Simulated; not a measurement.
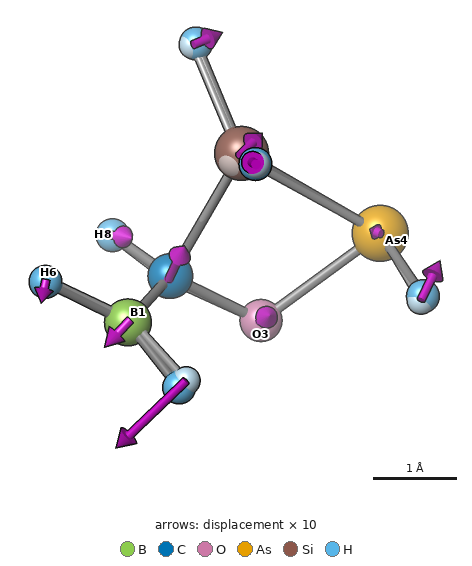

This is a relaxation of CH₆AsBOSi. The starting structure is drawn faded, the final one solid; purple arrows show the displacements, 10 times their true length. The two geometries are superimposed by the best rigid fit.

A ball-and-stick model, seen at a tilt.

The start comes from PBE-D4/def2-SVP.

Method: RKS PBE0-D4/def2-TZVP. Settings: force threshold 0.005 eV/Å; at most 150 steps.

Q: Which element moves most?

A: Hydrogen: up to 0.13 Å, against 0.08 Å for carbon.

Q: What happened in the run?

A: The largest move after the best rigid fit is that of an H atom, 0.13 Å. Largest moves by element: H 0.13 Å, C 0.08 Å, O 0.07 Å, Si 0.06 Å, B 0.05 Å, As 0.02 Å. Near-neighbour distances that change, for instance: C–Si 2.044 → 1.985 Å, As–O 1.866 → 1.827 Å, As–Si 2.421 → 2.382 Å, As–H 1.559 → 1.538 Å. Bond angles that change, for instance: B–C–Si 83.9° → 90.5°, C–Si–H 121.9° → 118.1°. After 9 geometry steps the energy has fallen by 0.065 eV. Largest force component: 0.75 eV/Å at the start, 0.0042 eV/Å at the end. The run took 29 s on 4 threads of INTEL XEON PLATINUM 8581C @ 2.30GHz, on a shared host.

Hardware: 4 threads of Intel Xeon Platinum 8581C. The machine was shared with other jobs. The program was a development build.
